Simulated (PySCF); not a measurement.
# One shape, several levels: SiCl2OF (SMILES [O][Si](F)(Cl)Cl)

We compute a comparison of 4 runs (UTPSSh/pc-0, UTPSSh/pc-1, UTPSSh/aug-pc-1, UTPSSh/pc-2) of SiCl2OF. 

The calculation is run with PySCF 2.14.0.

### 1 The molecule

The species is SiCl2OF (5 atoms), meant as a doublet with charge 0. SMILES: `[O][Si](F)(Cl)Cl`. Geometry: relaxed at PBE0-D4/def2-TZVP.

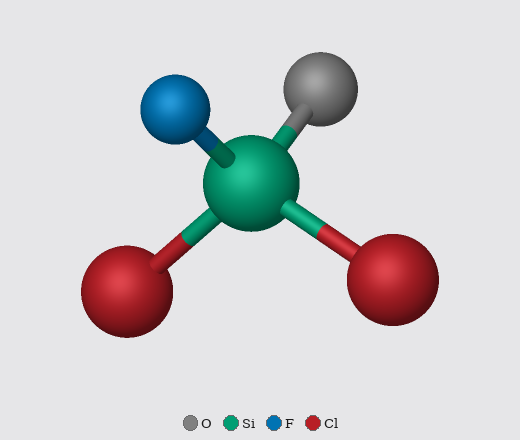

The structure, seen from a chosen angle (oxygen grey, silicon teal, fluorine blue, chlorine red).

### 2 Energy and one-electron properties at UTPSSh/pc-0 (run 1)

calc.py

```python
# [O][Si](F)(Cl)Cl
from pyscf import gto, dft

system = gto.M(
    atom='''
O        1.205200      -1.120900       0.351000
Si       0.002000      -0.037300       0.071900
F       -0.944500       0.175500       1.311100
Cl      -1.088600      -0.815800      -1.428500
Cl       0.875700       1.725000      -0.347000
''',
    basis='pc-0',
    spin=1,
    max_memory=1860,
    verbose=3,
)

calc0 = dft.UKS(system)
calc0.xc = 'tpssh'
calc0.conv_tol = 1e-10
calc0.grids.level = 4
calc0.kernel()
if not calc0.converged:
    calc0 = calc0.newton().run(calc0.mo_coeff, calc0.mo_occ)

energy = calc0.e_tot
print('E = %.10f Eh' % energy)
dip = calc0.dip_moment()
pop, q = calc0.mulliken_pop()
quad = calc0.quad_moment()
```

Command:

```
$ OMP_NUM_THREADS=1 python calc.py
```

Log:

```text
WARN: HOMO -0.377728505934299 >= LUMO -0.377728505934296

converged SCF energy = -1383.91587278328  <S^2> = 0.75178611  2S+1 = 2.0017853
E = -1383.9158727833 Eh
Dipole moment(X, Y, Z, Debye): -0.30739,  0.30190, -0.09686
 ** Mulliken pop       alpha | beta **
pop of  0 O 1s        0.23105 | 0.23122
pop of  0 O 2s        0.76465 | 0.76448
pop of  0 O 3s        0.93711 | 0.92505
pop of  0 O 2px       0.38782 | 0.23789
pop of  0 O 2py       0.39948 | 0.17367
pop of  0 O 2pz       0.41633 | 0.34684
pop of  0 O 3px       0.49010 | 0.32918
pop of  0 O 3py       0.49231 | 0.24206
pop of  0 O 3pz       0.52235 | 0.45590
pop of  1 Si 1s        1.02308 | 1.02309
pop of  1 Si 2s        0.06762 | 0.06766
pop of  1 Si 3s        0.90201 | 0.90202
pop of  1 Si 4s        0.52184 | 0.53229
pop of  1 Si 2px       0.97076 | 0.97100
pop of  1 Si 2py       0.97061 | 0.97086
pop of  1 Si 2pz       0.97054 | 0.97064
[... 34 lines of this table left out ...]
pop of  4 Cl 2pz       0.98509 | 0.98493
pop of  4 Cl 3px       0.38011 | 0.37719
pop of  4 Cl 3py       0.34333 | 0.32750
pop of  4 Cl 3pz       0.39386 | 0.38864
pop of  4 Cl 4px       0.55123 | 0.55147
pop of  4 Cl 4py       0.47395 | 0.45695
pop of  4 Cl 4pz       0.57620 | 0.57016
In total            33.00000 | 32.00000
 ** Mulliken atomic charges   ( Nelec_alpha | Nelec_beta ) **
charge of  0O =     -0.34750  (     4.64120      3.70630 )
charge of  1Si =      1.11767  (     6.42250      6.45983 )
charge of  2F =     -0.34707  (     4.67322      4.67385 )
charge of  3Cl =     -0.21020  (     8.63341      8.57679 )
charge of  4Cl =     -0.21290  (     8.62967      8.58322 )
Traceless quadrupole moment (Debye*A):
```

It took 35 s on 1 thread of Arm Neoverse V2, shared host; peak memory 0.37 GiB.

Atomic charges (e):

```tsv
atom	Mulliken
O1	-0.347
Si2	+1.118
F3	-0.347
Cl4	-0.210
Cl5	-0.213
```

### 3 Energy and one-electron properties at UTPSSh/pc-1 (run 2)

input.py

```python
# [O][Si](F)(Cl)Cl
from pyscf import gto, dft

system = gto.M(
    atom='''
O      1.205200    -1.120900     0.351000
Si     0.002000    -0.037300     0.071900
F     -0.944500     0.175500     1.311100
Cl    -1.088600    -0.815800    -1.428500
Cl     0.875700     1.725000    -0.347000
''',
    verbose=4,
    spin=1,
    max_memory=1860,
    charge=0,
    basis='pc-1',
)

ks = dft.UKS(system, xc='tpssh')
ks.conv_tol = 1e-10
ks.grids.level = 4
ks.kernel()
if not ks.converged:
    ks = ks.newton().run(ks.mo_coeff, ks.mo_occ)

e_final = ks.e_tot
print('E = %.10f Eh' % e_final)
dip = ks.dip_moment()
pop, q = ks.mulliken_pop()
quad = ks.quad_moment()
```

Command:

```
$ OMP_NUM_THREADS=1 python input.py
```

Log:

```text
PySCF version 2.14.0

[... 130 lines left out ...]
converged SCF energy = -1385.07877356743  <S^2> = 0.75288503  2S+1 = 2.002883
[... 1 line left out ...]
Dipole moment(X, Y, Z, Debye): -0.39351,  0.54244, -0.53810
[... 12 lines left out ...]
Traceless quadrupole moment (Debye*A):
```

Wall time 64 s (1 thread of Arm Neoverse V2, shared host); peak memory 0.47 GiB.

Atomic charges (e):

```tsv
atom	Mulliken
O1	-0.350
Si2	+1.252
F3	-0.369
Cl4	-0.264
Cl5	-0.268
```

Run 3 isn't shown in full; the table further down has it.

### 4 Energy and one-electron properties at UTPSSh/pc-2 (run 4)

job.py

```python
# [O][Si](F)(Cl)Cl
from pyscf import gto, dft

mol = gto.Mole()
mol.atom = '''
O      2.277498    -2.118194     0.663294
Si     0.003779    -0.070487     0.135871
F     -1.784846     0.331647     2.477620
Cl    -2.057156    -1.541639    -2.699474
Cl     1.654833     3.259778    -0.655735
'''
mol.spin = 1
mol.basis = 'pc-2'
mol.max_memory = 1860
mol.unit = 'bohr'
mol.verbose = 4
mol.build()

ks = dft.UKS(mol, xc='tpssh')
ks.grids.level = 4
ks.conv_tol = 1e-10
ks.kernel()
if not ks.converged:
    ks = ks.newton().run(ks.mo_coeff, ks.mo_occ)

etot = ks.e_tot
print('Final energy', etot)
ks.analyze()
quad = ks.quad_moment()
```

Command:

```
$ OMP_NUM_THREADS=1 python job.py
```

Log:

```text
PySCF version 2.14.0

[... 140 lines left out ...]
converged SCF energy = -1385.27059176994  <S^2> = 0.75339455  2S+1 = 2.0033917
[... 3 lines left out ...]
Nuclear Repulsion Energy =             367.622606826919821
[... 2 lines left out ...]
Two-electron Coulomb Energy =          991.222381990977283
[... 5 lines left out ...]
MO #2   energy= -101.39457031174   | -101.394150910534  occ= 1 | 1
[... 189 lines left out ...]
Dipole moment(X, Y, Z, Debye): -0.39249,  0.59156, -0.65313
Traceless quadrupole moment (Debye*A):
```

Wall time 3.6 min (1 thread of Arm Neoverse V2, shared host); peak memory 1.3 GiB.

Atomic charges (e):

```tsv
atom	Mulliken
O1	-0.383
Si2	+1.220
F3	-0.389
Cl4	-0.222
Cl5	-0.226
```

### 5 Overview of the runs

```tsv
run	level	energy (Eh)	dipole moment (D)	HOMO energy (eV)	LUMO energy (eV)	wall time
1	UTPSSh/pc-0	-1383.915873	0.44	-9.21	-6.73	35 s
2	UTPSSh/pc-1	-1385.078774	0.86	-9.09	-6.64	64 s
3	UTPSSh/aug-pc-1	-1385.097551	1.03	-9.02	-6.59	2.2 min
4	UTPSSh/pc-2	-1385.270592	0.96	-9.06	-6.50	3.6 min
```

Convergence of the HOMO energy (highest over α and β) of doublet SiCl2OF with the basis set, against the last point:

```tsv
basis set	from the last (eV)	wall time
pc-0	-0.1577	35 s
pc-1	-0.0349	64 s
aug-pc-1	+0.0306	2.2 min
pc-2	+0.0000	3.6 min
```

Convergence of the total energy of doublet SiCl2OF with the basis set, against the last point:

```tsv
basis set	from the last (mEh)	wall time
pc-0	+1354.719	35 s
pc-1	+191.818	64 s
aug-pc-1	+173.041	2.2 min
pc-2	+0.000	3.6 min
```

### 6 What came out

| quantity | value |
| --- | --- |
| run 4: total energy | -1385.27059 Eh |
| run 4: dipole moment | 0.96 D |
| run 4: HOMO energy (highest over α and β) | -9.06 eV |
| run 4: LUMO energy (lowest over α and β) | -6.50 eV |
| run 4: ⟨S²⟩ | 0.753 |

**Reading.** For the HOMO energy (highest over α and β) of doublet SiCl2OF to stay within 0.1 eV of the last point, pc-1 is the first point of the series from which all later ones do (64 s against 3.6 min). The dipole moment (its size) runs from 0.44 D (UTPSSh/pc-0) to 1.03 D (UTPSSh/aug-pc-1). All runs together took 7.4 min, the longest 3.6 min.
